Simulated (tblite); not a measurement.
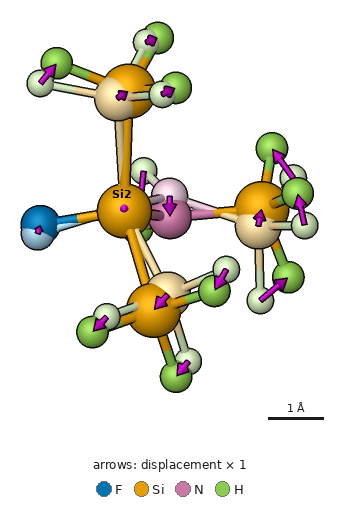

A relaxation of Si$_{4}$NH$_{10}$F. The starting structure is drawn faded, the final one solid; purple arrows show the displacements, at their true length. The two geometries are superimposed by the best rigid fit.

Style: ball-and-stick. Shown from a free direction.

Computed with GFN2-xTB geometry optimisation, gas phase in tblite. 

Which element moves most?

Answer. Hydrogen: up to 1.05 Å, against 0.40 Å for silicon.

What happened in the run?

Answer. An H atom moves most after the best rigid fit: 1.05 Å. By element the largest moves are H 1.05 Å, Si 0.40 Å, N 0.39 Å, F 0.17 Å. Near-neighbour distances that change, for instance: Si–Si 2.228 → 2.319 Å, F–Si 1.690 → 1.638 Å, H–Si 1.489 → 1.466 Å, H–Si 1.446 → 1.463 Å. Among the angles between lasting bonds that change: N–Si–H 117.4° → 105.0°, Si–N–Si 120.8° → 130.7°, Si–Si–Si 113.1° → 122.5°. Among other motions, groups turn about N–Si by about 45°, N–Si by about 30°. The energy falls by 10.3 kcal/mol in 128 geometry steps. The run took 1.2 s on 1 thread of Arm Neoverse V1 (shared host).
